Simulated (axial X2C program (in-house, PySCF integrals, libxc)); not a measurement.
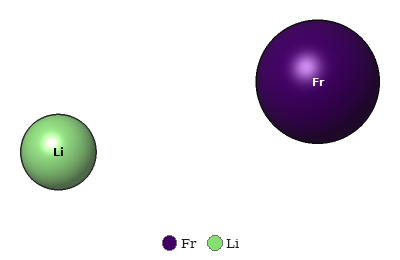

*The molecule at the reference distance of 4.170 Å.*

## FrLi⁻: relativistic diatomic calculation

- system: FrLi⁻, single determinant with Ω = 1/2.
- method: PBE, two-component X2C with atomic mean-field Coulomb and Gaunt terms, Fr dyall-acv3z, Li dyall-av3z (cores contracted) (axial X2C program (in-house, PySCF integrals, libxc))

**Input**
```
{"zs": [87, 3], "q": -1, "bas": ["dyall-acv3z", "dyall-av3z"], "levels": ["PBE0", "HF", "PBE"], "cc": true, "r0": 3.56, "thr": -2.0, "nmax": 90, "npts": 10, "nst": 2, "ntry": 6}
```

The line is the task of a batch: nuclear charges, charge, bases, the levels to run, a first guess of the distance and further settings. This report covers PBE with spin-orbit coupling. The log is that of the reference distance 4.17 Å.

Hardware: 1 thread of Intel Xeon @ 2.50GHz (Skylake/Cascade Lake), 64 GiB of memory available, shared host.

Launched within a batch (the task file carries these settings):
```bash
python <driver script> task.json out
```

**Output**
```
two-component X2C + atomic mean field  PBE
basis functions 241  fitting functions 1170  grid points 5093
iter        total energy     max residual
   1     -24288.543694735     2.25e-01
   2     -24288.547362066     4.48e-03
   3     -24288.547210806     4.11e-03
   4     -24288.547375347     9.04e-04
   5     -24288.547457054     5.46e-04
   6     -24288.547492740     6.45e-05
   7     -24288.547493477     5.01e-05
   8     -24288.547493927     1.43e-05
   9     -24288.547494014     4.92e-06
  10     -24288.547494021     1.91e-06
  11     -24288.547494021     1.21e-06
converged
one-electron -33129.45340564  Coulomb 9273.95995406  exact exchange 0.00000000  xc functional -441.20194176  nuclear repulsion 33.12116356  atomic mean-field constant -24.97326424
```

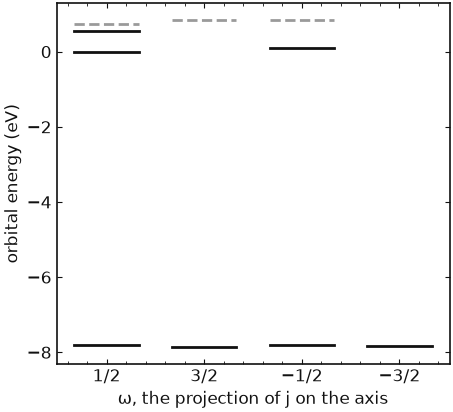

*Orbital energies near the frontier at 4.17 Å, filled (solid) and empty (dashed).*

The highest filled spinor (1/2; 32 % Fr p, 29 % Fr s) lies at 0.56 eV, the lowest empty one (1/2; 75 % Fr p, 19 % Fr s) at 0.75 eV. A filled level above zero is held only by the finite basis .

**Outcome**

| quantity | value |
| --- | --- |
| outcome | not converged in a step after the SCF shown |
| wall time | 3.7 s |

**What went wrong**

The SCF whose log is shown converged, but a later step did not. The run therefore gave no full result.
